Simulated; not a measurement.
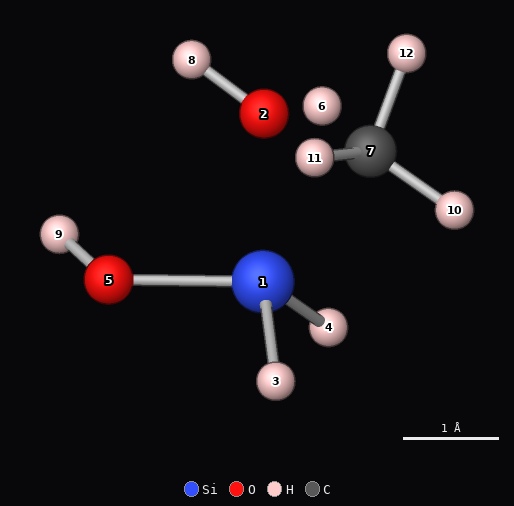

Figure 1. The input geometry (ball-and-stick view, seen at a tilt; atoms are numbered from 1 in the order of the input). Bond lengths as drawn: C–H 1.08 to 1.10 Å, H–O 0.95 to 0.96 Å, H–Si 1.45 to 1.47 Å and O–Si 1.63 Å.

# Run report: CH₈O₂Si, geometry relaxation (part 1 of 2)

- system: CH₈O₂Si
- method: UKS r2SCAN/6-31G*

The input holds or restrains some coordinates. It belongs to a series of runs on one base structure; here: pulled along the bonds that form and break, towards end B. Figures and captions count atoms from 1; the log counts them from 0 in places.

Input file:
```yaml
crystal:
  periodic: [false, false, false]
  atoms:
    - { symbol: Si, position_ang: [0.4979, -0.6477, -0.4928] }
    - { symbol: O, position_ang: [1.1057, 0.8394, 0.8135] }
    - { symbol: H, position_ang: [-0.2628, -1.6137, -1.2994] }
    - { symbol: H, position_ang: [1.4866, -1.4122, 0.2449] }
    - { symbol: O, position_ang: [0.8956, 0.2609, -1.7829] }
    - { symbol: H, position_ang: [-0.1352, 0.5539, 0.9093] }
    - { symbol: C, position_ang: [-1.309, -0.1426, 0.6097] }
    - { symbol: H, position_ang: [1.2952, 1.735, 0.54] }
    - { symbol: H, position_ang: [1.5465, 0.953, -1.703] }
    - { symbol: H, position_ang: [-1.5403, -1.1468, 0.9463] }
    - { symbol: H, position_ang: [-1.9564, 0.1112, -0.2217] }
    - { symbol: H, position_ang: [-1.6237, 0.5096, 1.4361] }
magnetization:
  spin_polarized: true
basis:
  gaussian: { orbitals: "6-31G*" }
hamiltonian:
  xc: r2scan
relax:
  f_tol: 0.15
  max_steps: 25
  restrain:
    - { distance: [0, 6], at: 1.87, k: 30.0 }
    - { distance: [5, 1], at: 0.97, k: 30.0 }
    - { distance: [0, 1], at: 3.07, k: 30.0 }
    - { distance: [5, 6], at: 2.37, k: 30.0 }
```

Command:
```bash
dft run input.yaml --threads 2 --pin off --max-ram 3072MiB --backend cpu --events-out ev --progress --plain --runs-dir out
```

The program's output:
```
The last accepted step is kept in [file] (removed where the run ends without a failure and the disk answers)
Engine: dft, aarch64-unknown-linux-gnu
Functional definition: r2SCAN
  parameter k0 = 0.174
  parameter k1 = 0.065
  parameter a1 = 4.9479
  exchange = r2scan_x(k0 = k0, k1 = k1, a1 = a1)
  correlation = r2scan_c
1011 factors; their error is unknown
mean field evaluation 1: about -13123.5171 eV, gradient 5.3e1 eV
mean field evaluation 2: about -13106.8199 eV, gradient 8.4e1 eV
mean field evaluation 4: about -13133.7602 eV, gradient 4.0e0 eV
mean field evaluation 8: about -13133.7705 eV, gradient 1.7e-1 eV
mean field -13133.77061736 eV, -482.6571677986 hartree, gradient 4.9e-5 eV, S^2 0.000000; 0 other end points of the search recorded, 0 dependent functions left out
the calculation of the forces begins
reference -13133.77062712 eV, -482.6571681570 hartree; 22, 22 occupied and 58, 58 virtual orbitals, 1011 factors
relax step   1: F+E_penalty+E_count = -13133.77061736 eV  Δ(F+E_penalty+E_count) = +0.000e0 eV  max|allowed force component| = 1.314e0 eV/Å  E_restraint = 31.99099887 eV  max|allowed force component, restraints' pulls added| = 3.477e1 eV/Å  Δτ_max = 0.0000 Å  (29 SCF iters, accepted)
  distance Si 0 - C 6 = 2.1761 Å
  distance H 5 - O 1 = 1.2769 Å
  distance Si 0 - O 1 = 2.0706 Å
  distance H 5 - C 6 = 1.3974 Å
these checks for a lower state are left out or cut short: starts, cluster_reference, orbital_swaps, neighbouring_geometries, increment
1011 factors; their error is unknown
mean field evaluation 16: about -13133.0878 eV, gradient 9.5e0 eV
mean field -13133.91067819 eV, -482.6623149392 hartree, gradient 1.4e-5 eV, S^2 0.000000; 0 other end points of the search recorded, 0 dependent functions left out
[... from here on the field's lines of each further geometry are left out, up to the last ...]
relax step   2: F+E_penalty+E_count = -13133.91067819 eV  Δ(F+E_penalty+E_count) = -1.401e-1 eV  max|allowed force component| = 2.613e0 eV/Å  E_restraint = 16.58259334 eV  max|allowed force component, restraints' pulls added| = 2.450e1 eV/Å  Δτ_max = 0.1948 Å  (38 SCF iters, accepted)
relax step   3: F+E_penalty+E_count = -13133.97999654 eV  Δ(F+E_penalty+E_count) = -6.932e-2 eV  max|allowed force component| = 3.838e0 eV/Å  E_restraint = 6.99089754 eV  max|allowed force component, restraints' pulls added| = 1.189e1 eV/Å  Δτ_max = 0.1948 Å  (37 SCF iters, accepted)
relax step   4: F+E_penalty+E_count = -13134.42090113 eV  Δ(F+E_penalty+E_count) = -4.409e-1 eV  max|allowed force component| = 2.842e0 eV/Å  E_restraint = 1.74088597 eV  max|allowed force component, restraints' pulls added| = 5.813e0 eV/Å  Δτ_max = 0.1950 Å  (31 SCF iters, accepted)
relax step   5: F+E_penalty+E_count = -13135.15059384 eV  Δ(F+E_penalty+E_count) = -7.297e-1 eV  max|allowed force component| = 1.877e0 eV/Å  E_restraint = 0.05516579 eV  max|allowed force component, restraints' pulls added| = 1.696e0 eV/Å  Δτ_max = 0.1986 Å  (31 SCF iters, accepted)
relax step   6: F+E_penalty+E_count = -13135.32876292 eV  Δ(F+E_penalty+E_count) = -1.782e-1 eV  max|allowed force component| = 1.328e0 eV/Å  E_restraint = 0.02259531 eV  max|allowed force component, restraints' pulls added| = 1.208e0 eV/Å  Δτ_max = 0.2000 Å  (29 SCF iters, accepted)
relax step   7: F+E_penalty+E_count = -13135.47659301 eV  Δ(F+E_penalty+E_count) = -1.478e-1 eV  max|allowed force component| = 1.365e0 eV/Å  E_restraint = 0.01417650 eV  max|allowed force component, restraints' pulls added| = 2.149e0 eV/Å  Δτ_max = 0.1951 Å  (30 SCF iters, accepted)
relax step   8: F+E_penalty+E_count = -13135.63716172 eV  Δ(F+E_penalty+E_count) = -1.606e-1 eV  max|allowed force component| = 4.299e-1 eV/Å  E_restraint = 0.00222143 eV  max|allowed force component, restraints' pulls added| = 2.107e-1 eV/Å  Δτ_max = 0.1999 Å  (31 SCF iters, accepted)
relax step   9: F+E_penalty+E_count = -13135.64837677 eV  Δ(F+E_penalty+E_count) = -1.122e-2 eV  max|allowed force component| = 7.536e-1 eV/Å  E_restraint = 0.00254422 eV  max|allowed force component, restraints' pulls added| = 5.779e-1 eV/Å  Δτ_max = 0.2000 Å  (31 SCF iters, accepted)
relax step  10: F+E_penalty+E_count = -13135.71306491 eV  Δ(F+E_penalty+E_count) = -6.469e-2 eV  max|allowed force component| = 5.625e-1 eV/Å  E_restraint = 0.00214075 eV  max|allowed force component, restraints' pulls added| = 3.779e-1 eV/Å  Δτ_max = 0.1660 Å  (30 SCF iters, accepted)
relax step  11: F+E_penalty+E_count = -13135.68178805 eV  Δ(F+E_penalty+E_count) = +3.128e-2 eV  max|allowed force component| = 1.551e0 eV/Å  E_restraint = 0.00393672 eV  max|allowed force component, restraints' pulls added| = 1.256e0 eV/Å  Δτ_max = 0.1959 Å  (36 SCF iters, rejected (line search))
relax step  12: F+E_penalty+E_count = -13135.73974438 eV  Δ(F+E_penalty+E_count) = -2.668e-2 eV  max|allowed force component| = 3.577e-1 eV/Å  E_restraint = 0.00220183 eV  max|allowed force component, restraints' pulls added| = 1.683e-1 eV/Å  Δτ_max = 0.0979 Å  (30 SCF iters, accepted)
relax step  13: F+E_penalty+E_count = -13135.74859973 eV  Δ(F+E_penalty+E_count) = -8.855e-3 eV  max|allowed force component| = 3.317e-1 eV/Å  E_restraint = 0.00265513 eV  max|allowed force component, restraints' pulls added| = 2.602e-1 eV/Å  Δτ_max = 0.0999 Å  (29 SCF iters, accepted)
relax step  14: F+E_penalty+E_count = -13135.74535656 eV  Δ(F+E_penalty+E_count) = +3.243e-3 eV  max|allowed force component| = 9.895e-1 eV/Å  E_restraint = 0.00471509 eV  max|allowed force component, restraints' pulls added| = 8.152e-1 eV/Å  Δτ_max = 0.1254 Å  (31 SCF iters, rejected (line search))
the calculation of the forces begins
reference -13135.75778530 eV, -482.7301948733 hartree; 22, 22 occupied and 58, 58 virtual orbitals, 1011 factors
relax step  15: F+E_penalty+E_count = -13135.75777575 eV  Δ(F+E_penalty+E_count) = -9.176e-3 eV  max|allowed force component| = 3.587e-1 eV/Å  E_restraint = 0.00264892 eV  max|allowed force component, restraints' pulls added| = 1.216e-1 eV/Å  Δτ_max = 0.0601 Å  (30 SCF iters, accepted)
  distance Si 0 - C 6 = 1.8791 Å
  distance H 5 - O 1 = 0.9704 Å
  distance Si 0 - O 1 = 3.0778 Å
  distance H 5 - C 6 = 2.3757 Å
1011 factors; their error is unknown
mean field evaluation 128: about -13135.7578 eV, gradient 6.7e-3 eV
```

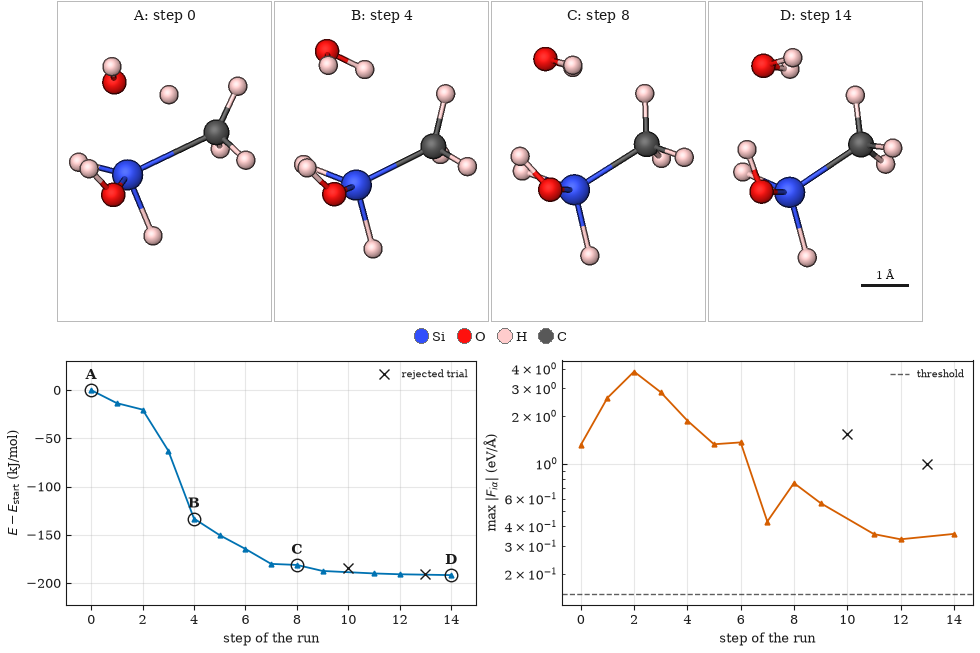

Figure 2. Frames of the restrained relaxation (ball-and-stick view, seen at a tilt) above the curves, on which the letters mark them (the first geometry is step 0 here and step 1 in the log).

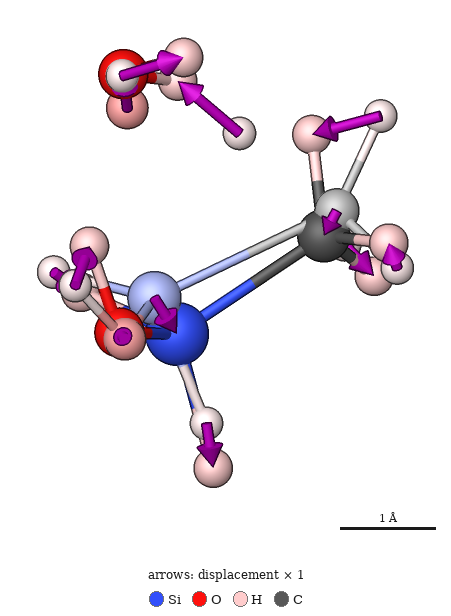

Figure 3. Start (faint) and end (solid) with the displacements as pink arrows, at true length (ball-and-stick view, seen at a tilt). The two geometries are laid on each other by the best rigid fit. The atom that moves furthest after the best rigid fit is H6 (0.89 Å). By element the largest moves are H 0.89 Å, O 0.73 Å, Si 0.49 Å, C 0.30 Å. Among the contacts that change: O2–H6 1.277 → 0.970 Å, Si1–C7 2.176 → 1.879 Å, Si1–H4 1.451 → 1.497 Å, Si1–O5 1.627 → 1.657 Å. New bonds form: O2–H6 (1.28 → 0.97 Å). Among the angles that change: Si1–C7–H12 139.2° → 118.1°, H3–Si1–C7 90.0° → 106.6°, H3–Si1–O5 93.3° → 105.7°. The energy falls by 191.7 kJ/mol in 14 geometry steps. The largest force component goes from 1.3 to 0.36 eV/Å. The line search rejected the trial steps at points 10, 13 (counted from 0) and went back. (Atoms are counted from 1 in the order of the input.)

```
mean field -13135.75777575 eV, -482.7301945224 hartree, gradient 1.6e-5 eV, S^2 0.000000; 1 other end points of the search recorded, 0 dependent functions left out
the calculation of the forces begins
reference -13135.75778530 eV, -482.7301948733 hartree; 22, 22 occupied and 58, 58 virtual orbitals, 1011 factors
Total energy: -13135.75778530 eV, -482.7301948733 hartree
Atom 0 at     0.187267    -0.982751    -0.674104 Å, force     0.151439    -0.296153    -0.264690 eV/Å
Atom 1 at     1.263301     1.534401     0.732683 Å, force    -0.007460     0.319674     0.059457 eV/Å
Atom 2 at    -0.416104    -1.947855    -1.631133 Å, force     0.008088     0.003265     0.007149 eV/Å
Atom 3 at     1.149700    -1.705965     0.215908 Å, force    -0.002018    -0.013415    -0.000025 eV/Å
Atom 4 at     0.936956     0.163381    -1.606540 Å, force     0.042688     0.074248     0.091504 eV/Å
Atom 5 at     0.613658     0.960502     1.168795 Å, force     0.136923     0.046862     0.067732 eV/Å
Atom 6 at    -1.212309    -0.358124     0.413118 Å, force    -0.358704     0.023784     0.082844 eV/Å
Atom 7 at     0.733111     2.312278     0.489686 Å, force     0.086667    -0.042102     0.035014 eV/Å
Atom 8 at     1.397152     0.791726    -1.009616 Å, force    -0.065222    -0.095717    -0.087267 eV/Å
Atom 9 at    -1.880032    -1.208746     0.612212 Å, force    -0.004134     0.007030    -0.006498 eV/Å
Atom 10 at    -1.813945     0.395063    -0.113830 Å, force     0.005248    -0.001020     0.017367 eV/Å
Atom 11 at    -0.958656     0.046089     1.402821 Å, force     0.006485    -0.026457    -0.002586 eV/Å
Dipole moment:    -0.415901     0.331984     0.472488 e Å
```

Trajectory as extended XYZ (Å, eV, eV/Å), 15 frames, from step=1 to step=15:
```
12
Properties=species:S:1:pos:R:3:forces:R:3 step=1 energy=-13133.77062
Si    0.4979   -0.6477   -0.4928   -0.6033   0.6721   1.0398
O     1.1057    0.8394    0.8135   -1.0807  -1.2119   0.4729
H    -0.2628   -1.6137   -1.2994   -0.4957  -0.4052   0.0709
H     1.4866   -1.4122    0.2449    0.2903  -0.5650   0.3363
O     0.8956    0.2609   -1.7829   -0.0194   0.2967  -1.2432
H    -0.1352    0.5539    0.9093    1.3139   0.3648  -0.3964
C    -1.3090   -0.1426    0.6097    0.5831  -0.2153  -0.2066
H     1.2952    1.7350    0.5400   -0.1668   0.7925  -0.3311
H     1.5465    0.9530   -1.7030    0.4190   0.4468   0.2569
H    -1.5403   -1.1468    0.9463   -0.0829  -0.4108   0.1551
H    -1.9564    0.1112   -0.2217   -0.1347   0.1088  -0.3629
H    -1.6237    0.5096    1.4361   -0.0227   0.1263   0.2085
12
Properties=species:S:1:pos:R:3:forces:R:3 step=2 energy=-13133.91068
Si    0.4056   -0.7260   -0.5456    0.5952   1.9627   2.1850
O     1.1302    0.9366    0.9368   -2.1511  -2.5721   0.9852
H    -0.2816   -1.6348   -1.3141   -1.4044  -1.9484  -1.3461
H     1.4781   -1.4148    0.2425   -0.3776  -0.0681  -0.1218
O     0.8880    0.2551   -1.7900   -0.0799   0.1894  -0.3550
H     0.0344    0.6444    0.9404    2.6135   1.4349  -0.0079
C    -1.3601   -0.2137    0.5577    2.2931   1.6159   0.8091
H     1.2988    1.7650    0.5341   -0.3066   1.7798  -0.7322
H     1.5467    0.9511   -1.6937    0.0479  -0.0565   0.3409
H    -1.5503   -1.1691    0.9486   -0.8158  -1.6642   0.3022
H    -1.9709    0.1093   -0.2381   -1.1723  -0.0353  -1.1556
H    -1.6188    0.4968    1.4215    0.7580  -0.6381  -0.9038
```

Timing: the r2SCAN/6-31G* relaxation behind this (12 atoms in its input) took 72 s of wall time on 2 threads of Arm Neoverse V1, with a peak memory of 0.2 GiB. The host was shared with other jobs. The program was a development build.
